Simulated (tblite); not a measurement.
**Frequency calculation, with input and output: C6H11Al**

- system: C6H11Al, SMILES CCC#[C][AlH][CH2]C
- method: GFN2-xTB harmonic vibrations, gas phase (tblite 0.8.0)

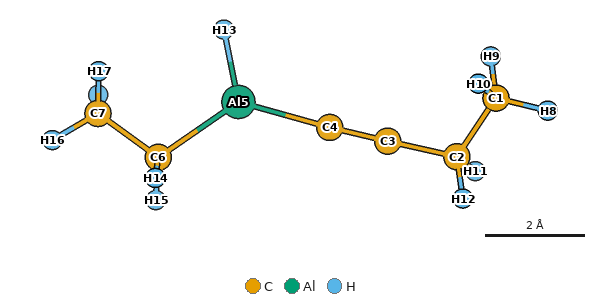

Fig. 1: The structure (ball-and-stick view, seen on its broad side; atoms are numbered from 1 in the order of the input). Sticks mark near contacts. Bond lengths as drawn: Al–C 1.94 to 2.01 Å, Al–H 1.55 Å, C–C 1.22 to 1.54 Å and C–H 1.09 to 1.10 Å.

### Input
```
{"job": {"kind": "ir", "xc": "GFN2-xTB", "basis": "xTB"}, "charge": 0, "multiplicity": 1}
C     -4.044638     0.386079     0.057723
C     -3.151116    -0.802163     0.418933
C     -1.748234    -0.432044     0.392577
C     -0.575974    -0.106910     0.363168
Al     1.269299     0.482970     0.319996
C      2.901212    -0.557727    -0.214701
C      4.118553     0.372323    -0.049418
H     -5.091619     0.090730     0.082142
H     -3.894539     1.200090     0.763555
H     -3.807629     0.750421    -0.939801
H     -3.403238    -1.166290     1.420251
H     -3.314873    -1.620492    -0.289860
H      1.552831     1.947326     0.746819
H      2.865444    -0.918269    -1.253382
H      3.057235    -1.464409     0.388558
H      5.046448    -0.120228    -0.341613
H      3.998981     1.269673    -0.659657
H      4.213098     0.695238     0.988772
```

The first line tells a small driver script what to run in tblite; the rest is the geometry in Å.

Hardware: 1 CPU thread, shared host.

Launch command:
```bash
OMP_NUM_THREADS=1 python <driver script> task.json out
```

### Log
```
mode    cm-1     km/mol
  1      -5.5      0.56
  2      29.5      0.24
  3      42.1      0.87
  4      89.1      0.62
  5     120.8      1.45
  6     133.6      0.15
  7     155.9      3.91
  8     199.8      0.09
  9     238.1     17.46
 10     333.5      0.23
 11     417.3     21.32
 12     424.2     27.13
 13     507.9     21.60
 14     601.8    116.00
 15     605.6      8.08
 16     665.8    593.87
 17     809.3      8.30
 18     897.1      0.49
 19     943.2      4.16
 20     959.0     33.67
 21    1020.3      7.83
 22    1067.6      0.09
 23    1076.9      3.27
 24    1093.7      8.76
 25    1210.7      2.51
 26    1219.5      3.65
 27    1225.9      0.48
 28    1309.7      3.66
 29    1402.4      0.30
 30    1409.4      0.64
 31    1450.0      0.73
 32    1469.7      0.99
 33    1492.5      1.45
 34    1492.5      1.36
 35    1495.5      2.60
 36    1502.6      2.48
 37    1746.6    332.04
 38    2228.8    232.16
 39    2857.2     38.01
 40    2881.5     38.91
 41    2933.1     29.44
 42    2948.9     36.41
 43    2975.5     29.99
 44    2983.6     42.61
 45    2993.8     51.46
 46    3030.1     53.93
 47    3035.2     38.36
 48    3041.2     23.04
```

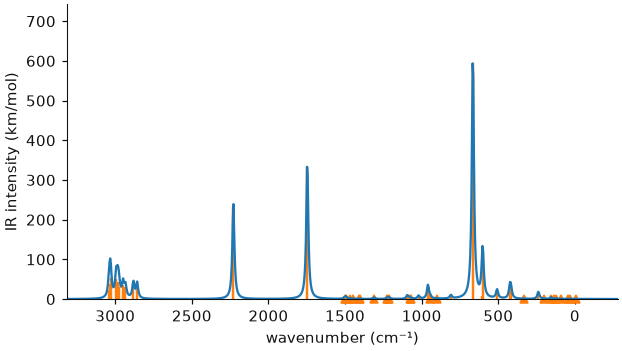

Fig. 2: Harmonic infrared spectrum, unscaled: sticks (degenerate modes added up, dark ones marked on the axis) with a Lorentzian envelope of 16 cm⁻¹ full width, scaled to the tallest stick. 48 modes from 6i to 3041 cm⁻¹, none imaginary beyond the noise of the force constants (under 8i cm⁻¹). The strongest line is at 666 cm⁻¹ (594 km/mol).

### Summary

| quantity | value |
| --- | --- |
| outcome | converged |
| total energy | −528.9162 eV |
| zero-point energy | 89.7310 kcal/mol |
| wall time | 2.4 s |
| peak memory | 0.18 GiB |

Hardware: one thread of Intel Xeon at 2.5 GHz. The machine was shared with other jobs.
